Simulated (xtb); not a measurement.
## C$_{3}$H$_{5}$FSi: molecular dynamics

- system: C$_{3}$H$_{5}$FSi
- method: GFN1-xTB (xtb 6.7.1)

The geometry was optimised with GFN1-xTB.

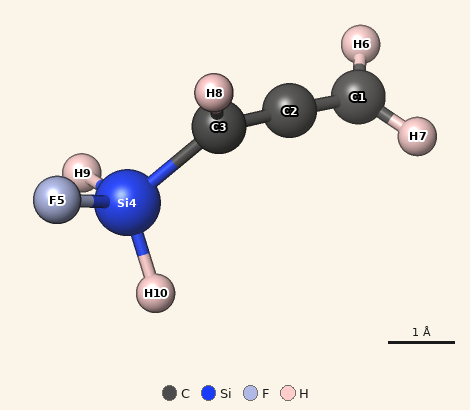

*The structure as given in the input (ball-and-stick view, seen at a tilt; atoms are numbered from 1 in the order of the input).*

Bond lengths as drawn: C–C 1.30 to 1.31 Å, C–H 1.08 to 1.09 Å, C–Si 1.88 Å, F–Si 1.59 Å and H–Si 1.45 Å.

Results in brief

- outcome: finished
- trajectory: 10 frames kept, 180 fs
- electrons treated: 28
- potential energy (first step): −16.052247 hartree
- dispersion energy (first step): −0.003080 hartree
- basis functions (first step): 36
- hardware: 1 thread of Intel Xeon @ 2.70GHz, 189 GiB of memory available, shared host
- wall time: 5.8 s
- peak memory: 0.071 GiB

Notes

Settings chosen away from the usual ones: method = gfn1-xtb; task = md; geo = {"prev": "A"}; x = {"md_temperature": 200, "md_time": 0.2, "time_step": 0.5, "md_dump": 20, "hydrogen_mass": 1, "shake": 0, "nvt": "false"}. So short a trajectory is not equilibrated.

The input (coord)
```
$coord
      0.799883274032      2.167156816982      3.581238876040  c
     -0.304604954028      0.786730780204      1.881203459804  c
     -1.332918322005     -0.595452701870      0.104747519088  c
      0.198742496527     -1.391726599003     -2.994441119821  si
     -1.769445056793     -3.072505706029     -4.503368533073  f
      0.584832441049      4.200218668161      3.640821940749  h
      1.965712012097      1.356350925950      5.053146554511  h
     -3.226915227672     -1.329705787593      0.478799908196  h
      0.650387040312      0.812903487030     -4.543166165258  h
      2.434250707437     -2.933932089310     -2.699001337497  h
$end
```

File xcontrol
```
$md
   temp=200
   time=0.2
   step=0.5
   dump=20
   hmass=1
   shake=0
   nvt=false
$end
```

Command:
```bash
xtb coord --md -c 0 --gfn 1 --input xcontrol --parallel 1 > xtb.out 2> xtb.err
```

The program's output
```
* xtb version 6.7.1
   ID    Z sym.   atoms
    1    6 c      1-3
    2   14 si     4
    3    9 f      5
    4    1 h      6-10

           -------------------------------------------------
          |                Calculation Setup                |
           -------------------------------------------------

          program call               : xtb coord --md -c 0 --gfn 1 --input xcontrol --parallel 1
          coordinate file            : coord
          omp threads                :                     1

           -------------------------------------------------
          |                 G F N 1 - x T B                 |
           -------------------------------------------------

      * Hamiltonian:
        H0-scaling (s, p, d)           1.850000    2.250000    2.000000
        zeta-weighting                 0.000000
      * Dispersion:
        s8                             2.400000
        a1                             0.630000
        a2                             5.000000
        s9                             0.000000
      * Repulsion:
        kExp                           1.500000
        rExp                           1.000000
      * Coulomb:
        alpha                          2.000000
        third order                    atomic
        anisotropic                    false
      * Halogen bond correction:
        rad-scale                      1.300000
        damping                        0.440000

          ...................................................
          :                      SETUP                      :
          :.................................................:
          :  # basis functions                  36          :
          :  # atomic orbitals                  35          :
          :  # shells                           21          :
          :  # electrons                        28          :
          :  # halogen bonds                     0          :
          :  max. iterations                   250          :
          :  Hamiltonian                  GFN1-xTB          :
          :  restarted?                      false          :
          :  GBSA solvation                  false          :
          :  PC potential                    false          :
          :  electronic temp.          300.0000000     K    :
          :  accuracy                    1.0000000          :
          :  -> integral cutoff          0.2500000E+02      :
          :  -> integral neglect         0.1000000E-07      :
          :  -> SCF convergence          0.1000000E-05 Eh   :
          :  -> wf. convergence          0.2000000E-04 e    :
          :  Broyden damping             0.4000000          :
          :  net charge                          0          :
          :  unpaired electrons                  0          :
          ...................................................

 iter      E             dE          RMSdq      gap      omega  full diag
   1    -16.2261343 -0.162261E+02  0.870E+00    4.59       0.0  T
   2    -16.2558961 -0.297618E-01  0.505E+00    4.31       1.0  T
   3    -16.2528147  0.308144E-02  0.129E+00    4.41       1.0  T
   4    -16.2589628 -0.614815E-02  0.207E-01    4.37       1.0  T
   5    -16.2591342 -0.171352E-03  0.648E-02    4.36       1.0  T
   6    -16.2591620 -0.278131E-04  0.108E-02    4.36       2.9  T
   7    -16.2591622 -0.222942E-06  0.324E-03    4.36       9.7  T
   8    -16.2591622 -0.272817E-07  0.676E-04    4.36      46.8  T
   9    -16.2591622 -0.136723E-08  0.112E-04    4.36     283.2  T
  10    -16.2591622 -0.576996E-10  0.375E-05    4.36     842.4  T

   *** convergence criteria satisfied after 10 iterations ***

         #    Occupation            Energy/Eh            Energy/eV
      -------------------------------------------------------------
         1        2.0000           -0.8434420             -22.9512
       ...           ...                  ...                  ...
         8        2.0000           -0.5428379             -14.7714
         9        2.0000           -0.5383006             -14.6479
        10        2.0000           -0.5214375             -14.1890
        11        2.0000           -0.4824998             -13.1295
        12        2.0000           -0.4678432             -12.7307
        13        2.0000           -0.4355431             -11.8517
        14        2.0000           -0.4203934             -11.4395 (HOMO)
        15                         -0.2601261              -7.0784 (LUMO)
        16                         -0.2277011              -6.1961
        17                         -0.1748662              -4.7584
        18                         -0.1484068              -4.0384
        19                         -0.1155119              -3.1432
       ...                                ...                  ...
        35                          1.4145062              38.4907
      -------------------------------------------------------------
                  HL-Gap            0.1602673 Eh            4.3611 eV
             Fermi-level           -0.3402598 Eh           -9.2589 eV

 SCC (total)                   0 d,  0 h,  0 min,  0.017 sec
 SCC setup                      ...        0 min,  0.000 sec (  0.744%)
 Dispersion                     ...        0 min,  0.000 sec (  0.356%)
 classical contributions        ...        0 min,  0.000 sec (  0.136%)
 integral evaluation            ...        0 min,  0.004 sec ( 24.353%)
 iterations                     ...        0 min,  0.005 sec ( 26.231%)
 molecular gradient             ...        0 min,  0.008 sec ( 46.734%)
 printout                       ...        0 min,  0.000 sec (  1.381%)

         :::::::::::::::::::::::::::::::::::::::::::::::::::::
         ::                     SUMMARY                     ::
         :::::::::::::::::::::::::::::::::::::::::::::::::::::
         :: total energy             -16.052247198158 Eh    ::
         :: gradient norm              0.000068701191 Eh/a0 ::
         :: HOMO-LUMO gap              4.361094327543 eV    ::
         ::.................................................::
         :: SCC energy               -16.259162234891 Eh    ::
         :: -> electrostatic           0.012635668138 Eh    ::
         :: repulsion energy           0.209995223586 Eh    ::
         :: dispersion energy         -0.003080186853 Eh    ::
         :: halogen bond corr.         0.000000000000 Eh    ::
         :: add. restraining           0.000000000000 Eh    ::
         :: total charge              -0.000000000000 e     ::
         :::::::::::::::::::::::::::::::::::::::::::::::::::::

           -------------------------------------------------
          |                Property Printout                |
           -------------------------------------------------

    * Orbital Energies and Occupations

         #    Occupation            Energy/Eh            Energy/eV
      -------------------------------------------------------------
         1        2.0000           -0.8434420             -22.9512
         2        2.0000           -0.6442264             -17.5303
         3        2.0000           -0.6343114             -17.2605
         4        2.0000           -0.6062817             -16.4978
         5        2.0000           -0.5659029             -15.3990
         6        2.0000           -0.5543714             -15.0852
         7        2.0000           -0.5518805             -15.0174
         8        2.0000           -0.5428379             -14.7714
         9        2.0000           -0.5383006             -14.6479
        10        2.0000           -0.5214375             -14.1890
        11        2.0000           -0.4824998             -13.1295
        12        2.0000           -0.4678432             -12.7307
        13        2.0000           -0.4355431             -11.8517
        14        2.0000           -0.4203934             -11.4395 (HOMO)
        15                         -0.2601261              -7.0784 (LUMO)
        16                         -0.2277011              -6.1961
        17                         -0.1748662              -4.7584
        18                         -0.1484068              -4.0384
        19                         -0.1155119              -3.1432
        20                         -0.0896753              -2.4402
        21                         -0.0691040              -1.8804
        22                         -0.0655873              -1.7847
        23                         -0.0509330              -1.3860
        24                         -0.0444721              -1.2101
        25                          0.0268177               0.7297
       ...                                ...                  ...
        35                          1.4145062              38.4907
      -------------------------------------------------------------
                  HL-Gap            0.1602673 Eh            4.3611 eV
             Fermi-level           -0.3402598 Eh           -9.2589 eV

  Mulliken/CM5 charges         n(s)   n(p)   n(d)
     1c    -0.13462 -0.23206   1.022  3.113  0.000
     2c     0.05405  0.04449   1.131  2.815  0.000
     3c    -0.14339 -0.15665   1.065  3.078  0.000
     4si    0.38615  0.14289   1.199  1.629  0.786
     5f    -0.22638 -0.20719   1.763  5.463  0.000
     6h     0.05334  0.10633   0.947  0.000  0.000
     7h     0.05334  0.10633   0.947  0.000  0.000
     8h     0.06816  0.12605   0.932  0.000  0.000
     9h    -0.05531  0.03491   1.055  0.000  0.000
    10h    -0.05533  0.03489   1.055  0.000  0.000

Wiberg/Mayer (AO) data.
largest (>0.10) Wiberg bond orders for each atom

 ---------------------------------------------------------------------------
     #   Z sym  total        # sym  WBO       # sym  WBO       # sym  WBO
 ---------------------------------------------------------------------------
     1   6 c    3.978 --     2 c    1.942     6 h    0.945     7 h    0.945
     2   6 c    3.968 --     1 c    1.942     3 c    1.862     4 si   0.123
     3   6 c    3.966 --     2 c    1.862     4 si   1.027     8 h    0.905
     4  14 si   4.408 --     5 f    1.299     3 c    1.027     9 h    0.932
                            10 h    0.932     2 c    0.123
     5   9 f    1.336 --     4 si   1.299
     6   1 h    1.003 --     1 c    0.945
     7   1 h    1.003 --     1 c    0.945
     8   1 h    1.001 --     3 c    0.905
     9   1 h    0.994 --     4 si   0.932
    10   1 h    0.994 --     4 si   0.932
 ---------------------------------------------------------------------------

Topologies differ in total number of bonds
Writing topology from bond orders to xtbtopo.mol

 dipole moment from electron density (au)
     X       Y       Z
   0.1943   0.3329   0.4884  total (Debye):    1.581

           -------------------------------------------------
          | TOTAL ENERGY              -16.052247198158 Eh   |
          | GRADIENT NORM               0.000068701191 Eh/α |
          | HOMO-LUMO GAP               4.361094327543 eV   |
           -------------------------------------------------
           -------------------------------------------------
          |               Molecular Dynamics                |
           -------------------------------------------------
 trajectories on xtb.trj or xtb.trj.<n>

 MD time /ps        :    0.20
 dt /fs             :    0.50
 SCC accuracy       :    2.00
 temperature /K     :  200.00
 max steps          :   400
 block length (av.) :  5000
 dumpstep(trj) /fs  :   20.00    40
 dumpstep(coords)/fs: 1000.00  2000
 H atoms mass (amu) :     1
 # deg. of freedom  :    30
 SHAKE off
         time (ps)    <Epot>      Ekin   <T>   T     Etot       error
      0    0.00      0.00000   0.0475    0.    0.   -16.00475    0.0000
    200    0.10    -15.95150   0.0223  460.  470.   -16.00867   -0.0006
 average properties
 Epot               :  -15.991337749679818
 Epot (accurate SCC):  -16.030766124413141
 Ekin               :   2.1947821026333168E-002
 Etot               :  -15.969389928653484
 T                  :   462.03868409830591
 normal exit of md()

------------------------------------------------------------------------
------------------------------------------------------------------------
 total:
 *  cpu-time:     0 d,  0 h,  0 min,  5.734 sec
 * ratio c/w:     0.999 speedup
 SCF:
 *  cpu-time:     0 d,  0 h,  0 min,  0.017 sec
 * ratio c/w:     0.994 speedup
 MD:
 *  cpu-time:     0 d,  0 h,  0 min,  5.705 sec
 * ratio c/w:     0.999 speedup
```

Standard error
```
normal termination of xtb
```

Trajectory as extended XYZ (Å, eV, eV/Å), 10 frames, from step=0 to step=9
```
10
Properties=species:S:1:pos:R:3 step=0 time_fs=0.0 energy=-436.80390
C     0.4233    1.1468    1.8951
C    -0.1612    0.4163    0.9955
C    -0.7054   -0.3151    0.0554
Si    0.1052   -0.7365   -1.5846
F    -0.9364   -1.6259   -2.3831
H     0.3095    2.2227    1.9266
H     1.0402    0.7177    2.6740
H    -1.7076   -0.7036    0.2534
H     0.3442    0.4302   -2.4041
H     1.2881   -1.5526   -1.4283
10
Properties=species:S:1:pos:R:3 step=1 time_fs=20.0 energy=-436.25148
C     0.3138    1.1865    1.9203
C    -0.1391    0.4313    0.9695
C    -0.5524   -0.4074    0.0856
Si    0.1241   -0.7678   -1.6059
F    -1.0040   -1.5722   -2.3800
H     0.4751    2.2259    1.8296
H     0.8030    0.9067    2.8846
H    -1.6435   -0.6752    0.3174
H     0.3945    0.5843   -2.4317
H     1.1721   -1.6405   -1.6030
10
Properties=species:S:1:pos:R:3 step=2 time_fs=40.0 energy=-436.26775
C     0.2782    1.2742    1.9219
C    -0.0713    0.4050    1.0081
C    -0.5307   -0.4190    0.1179
Si    0.1603   -0.8158   -1.6413
F    -1.0703   -1.5066   -2.3766
H    -0.0392    2.2663    2.0390
H     0.6318    0.8553    2.9325
H    -1.5589   -0.8543    0.1475
H     0.3193    0.3843   -2.3393
H     1.4445   -1.7424   -1.7233
10
Properties=species:S:1:pos:R:3 step=3 time_fs=60.0 energy=-436.43371
C     0.1802    1.2356    1.9676
C    -0.0932    0.4160    1.0238
C    -0.4366   -0.3951    0.0655
Si    0.1668   -0.8397   -1.6381
F    -1.0967   -1.4547   -2.3624
H    -0.1844    2.2287    1.7092
H     1.1156    1.1411    2.5883
H    -1.2045   -1.1071    0.3198
H     0.5278    0.2997   -2.3659
H     1.1701   -1.9248   -1.6612
10
Properties=species:S:1:pos:R:3 step=4 time_fs=80.0 energy=-436.14048
C     0.1878    1.3361    1.9118
C    -0.0852    0.4163    1.0205
C    -0.4199   -0.4978    0.0875
Si    0.1832   -0.8522   -1.6476
F    -1.1278   -1.4086   -2.3696
H    -0.6013    2.0053    2.3429
H     0.9910    1.0406    2.5899
H    -1.0882   -1.1969    0.5929
H     0.8869    0.2473   -2.5740
H     0.9815   -1.9593   -1.5156
10
Properties=species:S:1:pos:R:3 step=5 time_fs=100.0 energy=-436.22594
C     0.1546    1.3155    1.9589
C    -0.1283    0.4413    0.9763
C    -0.3413   -0.5514    0.1101
Si    0.1685   -0.8919   -1.6165
F    -1.1291   -1.3346   -2.4009
H    -0.4249    2.2953    1.9685
H     1.0938    1.4847    2.3689
H    -0.8311   -1.5271    0.4807
H     0.5903    0.2860   -2.3125
H     1.1510   -2.1041   -1.6524
10
Properties=species:S:1:pos:R:3 step=6 time_fs=120.0 energy=-436.40256
C     0.1255    1.3878    1.7842
C    -0.0865    0.3893    0.9959
C    -0.2741   -0.6322    0.2609
Si    0.1600   -0.8879   -1.6065
F    -1.1399   -1.2923   -2.4422
H    -0.6040    2.1438    2.1373
H     0.8352    1.2218    2.5156
H    -0.9048   -1.4015    0.7626
H     0.6521    0.3036   -2.1652
H     1.0840   -2.0217   -1.8422
10
Properties=species:S:1:pos:R:3 step=7 time_fs=140.0 energy=-436.19592
C     0.0850    1.3636    1.7380
C    -0.0724    0.3195    1.0048
C    -0.2543   -0.7116    0.2778
Si    0.1435   -0.8772   -1.5696
F    -1.1268   -1.2387   -2.4406
H    -0.4678    2.2536    1.4886
H     0.9584    1.7137    2.2619
H    -0.7616   -1.5471    0.6911
H     0.6996    0.5432   -2.0948
H     0.9285   -1.9538   -1.7602
10
Properties=species:S:1:pos:R:3 step=8 time_fs=160.0 energy=-436.32153
C     0.0962    1.4467    1.5475
C    -0.0500    0.2379    1.0426
C    -0.3108   -0.8259    0.2718
Si    0.1591   -0.8571   -1.5315
F    -1.1290   -1.1708   -2.4141
H    -0.7142    2.0590    1.8383
H     0.9242    1.7656    2.2805
H    -0.7456   -1.7220    0.6909
H     0.5775    0.4091   -2.0548
H     1.1939   -2.0031   -1.8356
10
Properties=species:S:1:pos:R:3 step=9 time_fs=180.0 energy=-436.30409
C     0.0671    1.3950    1.5191
C    -0.0932    0.2248    0.9853
C    -0.3176   -0.8956    0.3080
Si    0.1755   -0.8379   -1.5171
F    -1.1262   -1.1202   -2.3751
H    -0.6753    2.1456    1.4178
H     1.1700    1.7576    1.5918
H    -0.5474   -1.7477    0.9993
H     0.6053    0.4340   -1.7577
H     1.1188   -1.9646   -1.8827
```

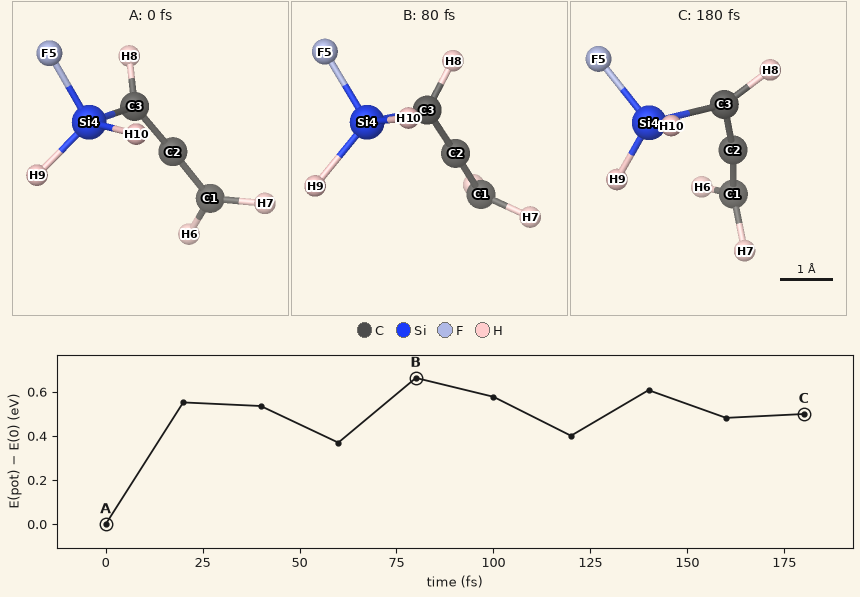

*Frames of the molecular dynamics (ball-and-stick, seen at a tilt) above the curves, on which the letters mark them.*

The trajectory kept here has 10 frames over 180 fs. The potential energy ends 0.500 eV above its first value. After an unweighted best fit of the last frame on the first, the root-mean-square displacement is 0.76 Å, and F5 has moved furthest (1.22 Å).
